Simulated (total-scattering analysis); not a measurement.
# Pair function of liquid P

The sample is liquid P at 900 K, 64 atoms in a periodic box. The method: ab initio molecular dynamics, DFT, PBE, plane waves, PAW, Langevin thermostat, no spin, fixed volume, run in the unnamed code. The density is 1.70 g/cm³. All curves are averages over 0.8 ps. Such a short run of a small cell gives bond lengths well, but not slow rearrangements or the number of rare bonds. How it was made: a classical melt of Si with the elements renamed and the cell rescaled, then run at 1370 K with the same functional and set to 900 K at once.

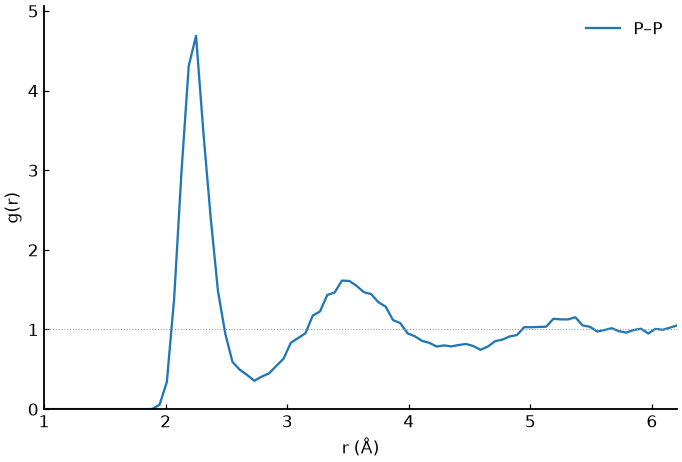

The P–P curve has its first peak at 2.23 Å and its first minimum at 2.76 Å. Counting up to there gives 3.12 P atoms around each P. g(r) doesn't fall to zero there (it stays at 0.41), so the count depends somewhat on where the shell is taken to end.

Unless a measurement is named, the values are calculated.

Cost of the run (unnamed code, dynamics stopped short of 614 steps, PBE, P, 64 atoms, k-mesh 1×1×1, cutoff 420 eV): 39 min of wall time on 8 threads of Arm Neoverse V2, shared host.
